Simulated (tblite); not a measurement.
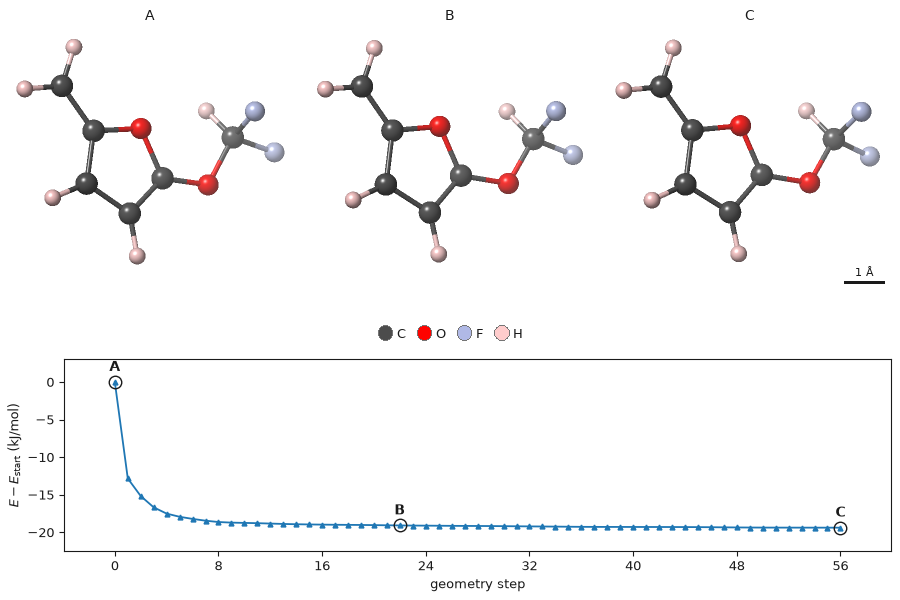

Frames of a relaxation of C6H5F2O2 (multiplicity 2), marked on the history of the run. A ball-and-stick model, seen at a tilt.

Computed with tblite, GFN2-xTB geometry optimisation, gas phase. 

Q: Describe the path.

A: After 56 geometry steps the energy has fallen by 19.4 kJ/mol. An F atom moves most after the best rigid fit: 0.19 Å. Largest moves by element: F 0.19 Å, O 0.10 Å, C 0.10 Å, H 0.09 Å. Among the contacts that change: C–O 1.420 → 1.361 Å, C–C 1.397 → 1.360 Å, C–O 1.325 → 1.359 Å, C–F 1.363 → 1.337 Å. Among the angles between lasting bonds that change: C–C–O 132.0° → 127.9°, F–C–H 111.0° → 107.7°, O–C–F 108.7° → 111.1°. Cost: 0.36 s on 1 thread of Arm Neoverse V1, on a shared host. From step 0 to 22: C and F atoms move most (0.08 Å), energy −19.1 kJ/mol. From step 22 to 56: an F atom moves most (0.15 Å), energy −0.30 kJ/mol.

```json
{"step": "0", "E − E(0), kJ/mol": "0.00"}
{"step": "1", "E − E(0), kJ/mol": "-12.83"}
{"step": "2", "E − E(0), kJ/mol": "-15.17"}
{"step": "3", "E − E(0), kJ/mol": "-16.67"}
{"step": "4", "E − E(0), kJ/mol": "-17.51"}
{"step": "5", "E − E(0), kJ/mol": "-17.93"}
{"step": "6", "E − E(0), kJ/mol": "-18.21"}
{"step": "7", "E − E(0), kJ/mol": "-18.45"}
{"step": "8", "E − E(0), kJ/mol": "-18.62"}
{"step": "9", "E − E(0), kJ/mol": "-18.70"}
{"step": "10", "E − E(0), kJ/mol": "-18.74"}
{"step": "12", "E − E(0), kJ/mol": "-18.83"}
{"step": "15", "E − E(0), kJ/mol": "-18.95"}
{"step": "17", "E − E(0), kJ/mol": "-18.99"}
{"step": "20", "E − E(0), kJ/mol": "-19.04"}
{"step": "22", "E − E(0), kJ/mol": "-19.08"}
{"step": "25", "E − E(0), kJ/mol": "-19.12"}
{"step": "27", "E − E(0), kJ/mol": "-19.14"}
{"step": "29", "E − E(0), kJ/mol": "-19.16"}
{"step": "32", "E − E(0), kJ/mol": "-19.21"}
{"step": "34", "E − E(0), kJ/mol": "-19.23"}
{"step": "37", "E − E(0), kJ/mol": "-19.27"}
{"step": "39", "E − E(0), kJ/mol": "-19.28"}
{"step": "41", "E − E(0), kJ/mol": "-19.28"}
{"step": "44", "E − E(0), kJ/mol": "-19.30"}
{"step": "46", "E − E(0), kJ/mol": "-19.32"}
{"step": "49", "E − E(0), kJ/mol": "-19.36"}
{"step": "51", "E − E(0), kJ/mol": "-19.37"}
{"step": "54", "E − E(0), kJ/mol": "-19.37"}
{"step": "56", "E − E(0), kJ/mol": "-19.38"}
```
